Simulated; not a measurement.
# Into the barrier: Ag/LiF/Ag

The density of states of Ag/LiF/Ag, layer by layer along the current (PBE). Dotted lines bound the barrier, the dashed one is the Fermi level; the scale's end colour stands for higher values too. The parts are Ag fcc (001), LiF rock salt (001) and Ag fcc (001). To fit on one net, parts of the stack are strained in the plane by up to 1.9 %. The stack stands between vacuum, so its outermost layers are free surfaces.

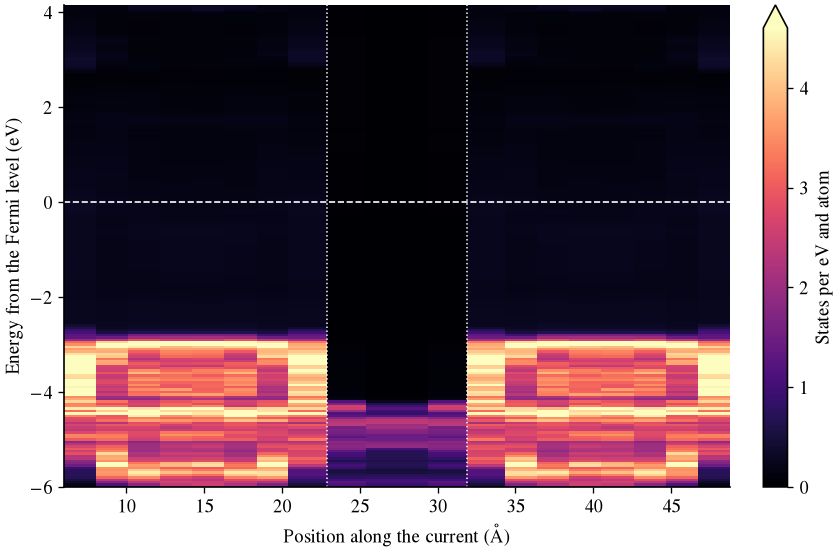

Within 0.15 eV of the Fermi level the layers inside both electrodes have about 0.20 states per eV and atom; the barrier's first layer has 0.022 (F/Li), its last one 0.022 (F/Li), and those between them about 0.00067. States of a metal reach a little way into an insulator beside it; here few of them are left in the middle. Only some of the empty bands were computed, so the map stops below the last of them and may lack states near its top.

Cost of the run (SCF, transmission and DOS, PBE, LiAg4F, 24 atoms, k-mesh 10×10×1, cutoff 420 eV): 1.9 min of wall time on 4 threads of Arm Neoverse V1, shared host.
